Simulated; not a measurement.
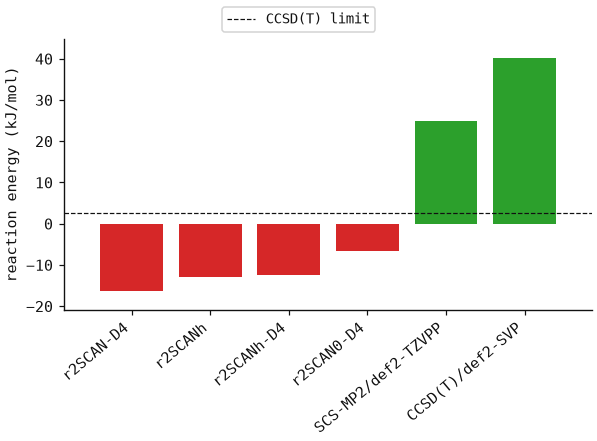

Electronic reaction energy of CH₈AlB₂N (BC[N](B)[AlH2]) → CH₈AlB₂N (CB[BH][AlH][NH2]) (SMILES in brackets) at several levels (functionals in def2-TZVPP unless a basis is named), isolated molecules at PBE0-D4 triple-zeta geometries, minima by their frequencies, no zero-point or thermal terms. The line is frozen-core CCSD(T) at the basis limit (MP2 extrapolated from triple and quadruple zeta, plus CCSD(T) less MP2 in a smaller set). No dispersion term is added to r2SCANh. The distance of SCS-MP2/def2-TZVPP and CCSD(T)/def2-SVP to the limit includes basis error. The limit lies 7.7 kJ/mol from CCSD(T)/def2-TZVPP, so the line itself is uncertain by a part of that.

Q: What range do the values span, the line included?

A: From −16.4 kJ/mol (r2SCAN-D4) to 40.2 kJ/mol (CCSD(T)/def2-SVP).

Q: What do zero-point energy and temperature add?

A: Zero-point change 13.2 kJ/mol; at 298.15 K and 1 bar the CCSD(T) limit plus thermal terms gives an enthalpy of reaction of 17.9 and a free energy of 11.4 kJ/mol (harmonic PBE0-D4 modes, ideal gas).

Known limits of this run: one conformer of each flexible molecule.
